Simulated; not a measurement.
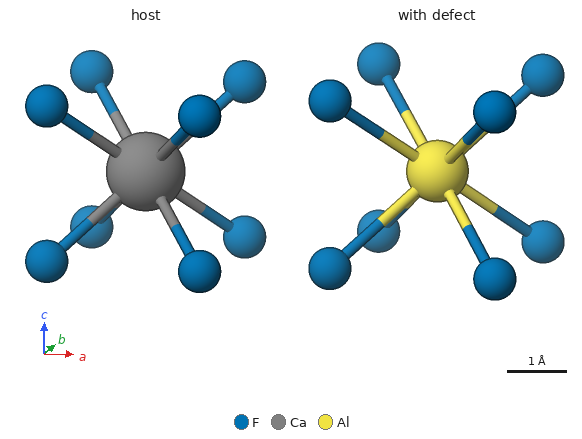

Left: perfect CaF₂. Right: the same region with one point defect, after relaxing the atoms in a supercell of 96 sites. Style: ball-and-stick. Shown: the atoms within 3.8 Å of one point, slightly off an axis.

Method: DFT, PBEsol, PAW, plane waves. Settings: plane-wave cutoff 420 eV; k-point mesh 1 × 1 × 1; mesh shifted by (0.25, 0.25, 0.25); no spin polarisation. Fermi-Dirac smearing of 0.01 eV. A uniform background neutralises the charged cell. The axes drawn are those of the host's conventional cell.

### Which defect is it?

A calcium atom is replaced by aluminium.

The charge state of the cell is −1.

### How does the lattice respond?

In the host the Ca atom has 8 F at 2.35 Å; the Al atom ends with 8 F at 2.50 to 2.55 Å. Of the host's atoms, a fluorine atom moves furthest from its site, by 0.19 Å.

Limits of the set-up: the cell is charged, on a uniform background, and energies carry no finite-size correction.

The PBEsol relaxation behind this (96 atoms in its input) took 4.6 s of wall time on one NVIDIA GB200 GPU, with 8 threads of Arm Neoverse V2. The machine was shared with other jobs. The program was a development build.
